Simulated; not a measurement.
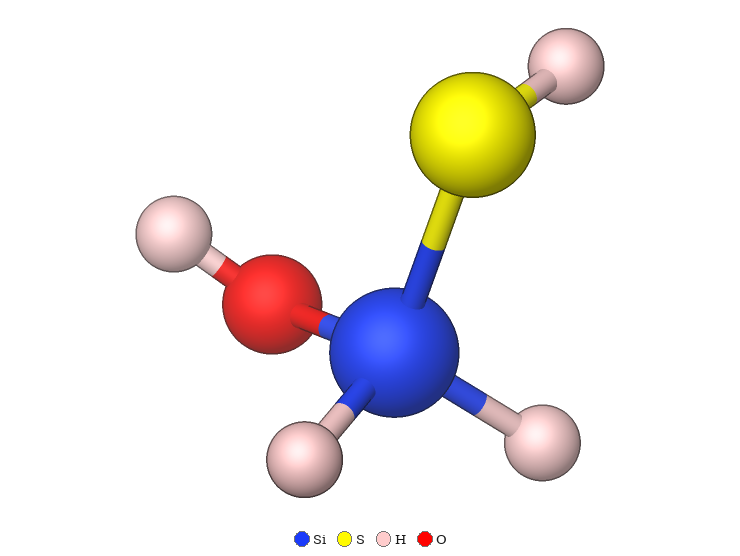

Ball-and-stick drawing of a structure. Every bond is drawn as one stick, whatever its order.

The geometry was computed by an optimisation with PBE0-D4/def2-TZVP. No frequency run is at hand to confirm it as a minimum.

Description:

The molecule is H4OSSi. This geometry has C1 symmetry. Coordination: 1 Si tetrahedral; 1 S bent; 1 O bent.

Run time: the PBE0-D4/def2-TZVP relaxation behind this (7 atoms in its input) took 15 s of wall time on 4 threads of Intel Xeon at 2.5 GHz. The host was shared, so the time is rough. The program was a development build.
